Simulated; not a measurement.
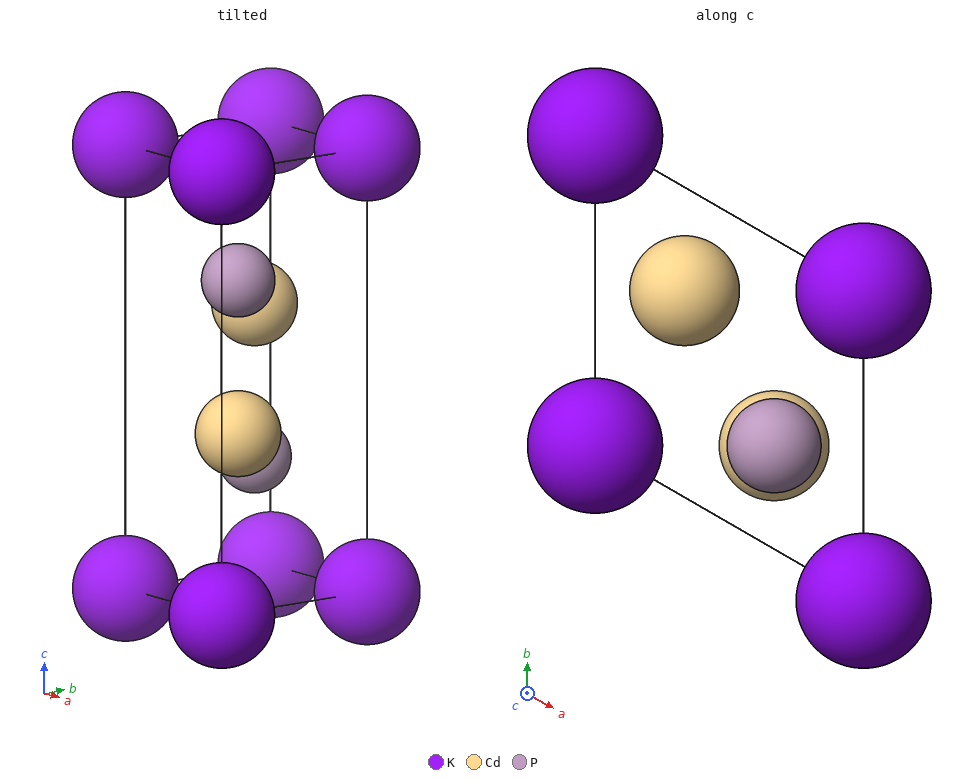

This spheres-only model is shown slightly off an axis and along the c axis. One conventional unit cell is framed, with atoms on its boundary repeated.

KCd2P2, CaAl₂Si₂ type, space group P-3m1 (No. 164), a = 4.359 Å, b = 4.359 Å, c = 8.007 Å, α = 90.00°, β = 90.00°, γ = 120.00°. The cell started as a structure type filled with these elements by a generator (whether the compound takes this form wasn't checked). Earlier steps of the study, as a rule a relaxation of our own, may have changed the cell and positions, so they can lie some per cent off the listed ones. A calculation with the program used it as input.

This one geometry was computed with an electronic-structure code (DFT, plane waves, PAW) at three levels of theory: PBE, LDA and r2SCAN.

### Which level gives the highest pressure at this volume, and what does that say about its equilibrium volume?

Highest: PBE (0.0 GPa), which points to the largest equilibrium volume. Lowest, with the smallest volume: LDA (-4.2 GPa). Levels within 0.5 GPa of each other can't be told apart.

### How does the band gap change with the level of theory?

All levels give a metal, though semilocal functionals underestimate gaps and can close a small one.

### Collect the results in a table.

| level | cutoff (eV) | k-mesh of the run's cell | gap (eV) | pressure (GPa) |
| --- | --- | --- | --- | --- |
| PBE | 420 | 12×12×6 | metal | 0.0 |
| LDA | 420 | 12×12×6 | metal | -4.2 |
| r2SCAN | 500 | 12×12×6 | metal | -1.1 |

Gaps are taken on the k-mesh, the band path or extra points of each run.

Wall-clock times with 5 atoms in the input: PBE single point, 95 s; LDA single point, 97 s; r2SCAN single point, 2.5 min. They ran on one thread of Intel Xeon Platinum 8375C (Ice Lake). Launch command: `dft run input.yaml --threads 1 --pin off --max-ram 3072MiB --backend cpu --events-out ev --progress --plain --runs-dir out`. The times give a sense of scale, and aren't a controlled comparison. The hosts were shared, so the times are rough. The program was a development build.
